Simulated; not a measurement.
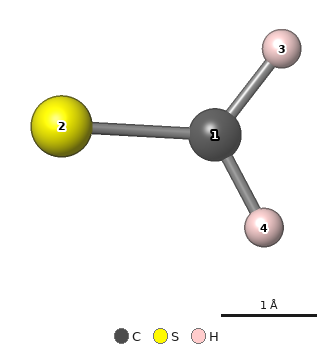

Starting structure of CH2S (coarse preliminary run). A ball-and-stick model, seen face on.

The start comes from a force field.

All numbers below come from RKS PBE-D4/def2-SVP.

Input
```yaml
crystal:
  periodic: [false, false, false]
  atoms:
    - {symbol: C, position_ang: [-0.067400, -0.088200, -0.033800]}
    - {symbol: S, position_ang: [1.362800, 0.461900, 0.531300]}
    - {symbol: H, position_ang: [-1.020100, -0.190700, 0.598500]}
    - {symbol: H, position_ang: [-0.219800, -0.243300, -1.116300]}
basis:
  gaussian: {orbitals: def2-SVP}
hamiltonian: {xc: pbe, dispersion: d4}
relax: {f_tol: 0.03, max_steps: 200}
```

Run as
```bash
dft run in.yaml --threads 2 --pin off --events-out ev --progress --plain --max-ram 32768MiB --backend cpu
```

### What does the optimiser find from here?

The atom that moves furthest after the best rigid fit is H3 (0.044 Å). Largest moves by element: H 0.044 Å, C 0.044 Å, S 0.031 Å. Near-neighbour distances that change, for instance: C1–H3 1.148 → 1.111 Å, C1–S2 1.633 → 1.621 Å, C1–H4 1.104 → 1.111 Å. Among the angles between lasting bonds that change: S2–C1–H4 120.5° → 122.5°. Over 4 accepted moves (5 points after the start) the energy falls by 0.045 eV. The largest force component goes from 0.97 to 0.0021 eV/Å. The line search rejected the trial step at point 1 of the run, counted from 0. The run took of the order of 4 core-seconds on a shared host.

Step by step:

```json
{"step": "0", "E − E(0), eV": "0.0000", "largest force component, eV/Å": "0.9713", "note": ""}
{"step": "1", "E − E(0), eV": "0.1974", "largest force component, eV/Å": "2.2195", "note": "rejected"}
{"step": "2", "E − E(0), eV": "-0.0019", "largest force component, eV/Å": "0.9469", "note": ""}
{"step": "3", "E − E(0), eV": "-0.0441", "largest force component, eV/Å": "0.1675", "note": ""}
{"step": "4", "E − E(0), eV": "-0.0443", "largest force component, eV/Å": "0.0916", "note": ""}
{"step": "5", "E − E(0), eV": "-0.0445", "largest force component, eV/Å": "0.0021", "note": ""}
```

The structure at the end:

```xyz
4

C    -0.0795   -0.0476   -0.0441
S     1.3445    0.4477    0.5512
H    -0.9761   -0.1955    0.5955
H    -0.2335   -0.2649   -1.1229
```

Hardware used: 2 threads of Arm Neoverse V1. The machine was shared with other jobs. The program was a development build.
